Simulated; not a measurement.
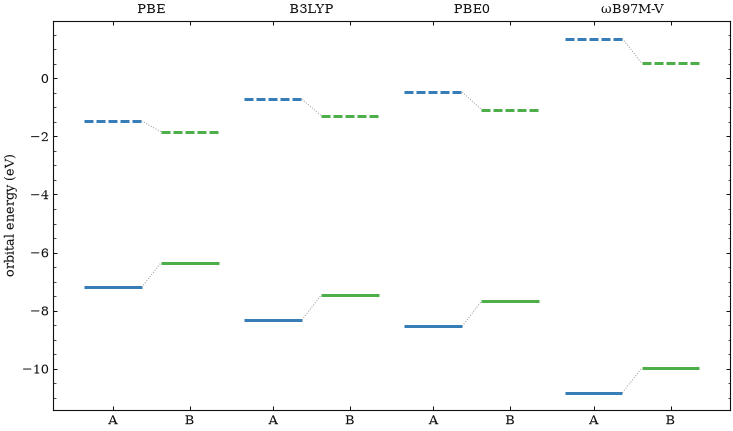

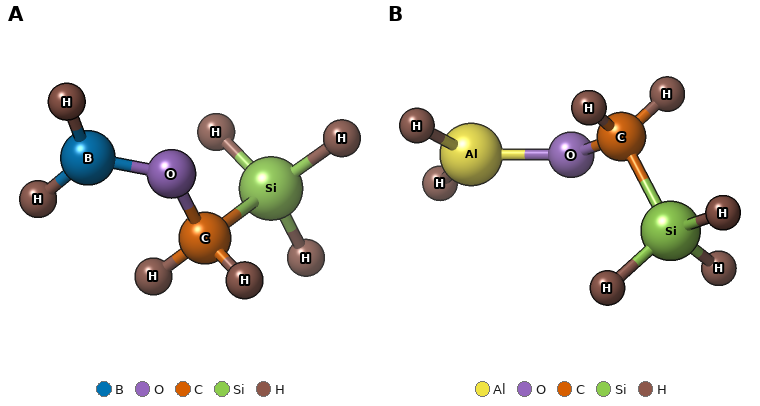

One change: A, CH₇BOSi (SMILES BOC[SiH3]), becomes B, CH₇AlOSi (SMILES [AlH2][O]C[SiH3]). BH₂ on O is replaced by AlH₂. HOMO (solid) and LUMO (dashed) computed in def2-TZVPP at PBE0-D4/def2-TZVP geometries, both minima by their frequencies, gas phase. Empty levels above zero depend strongly on the basis.

> What does the change do to HOMO and LUMO?

PBE: the HOMO rises by 0.84 eV, the LUMO falls by 0.38 eV, and the separation goes from 5.73 to 4.51 eV. B3LYP: the HOMO rises by 0.85 eV, the LUMO falls by 0.57 eV, and the separation goes from 7.60 to 6.18 eV. PBE0: the HOMO rises by 0.86 eV, the LUMO falls by 0.60 eV, and the separation goes from 8.06 to 6.60 eV. ωB97M-V: the HOMO rises by 0.84 eV, the LUMO falls by 0.85 eV, and the separation goes from 12.19 to 10.50 eV.

> Do the functionals agree on the effect?

They agree on the direction for both levels; the HOMO shift lies between 0.84 and 0.86 eV and the LUMO shift between −0.85 and −0.38 eV, while the separations themselves differ by up to 6.5 eV between functionals.

Caveats: one conformer of each flexible molecule.
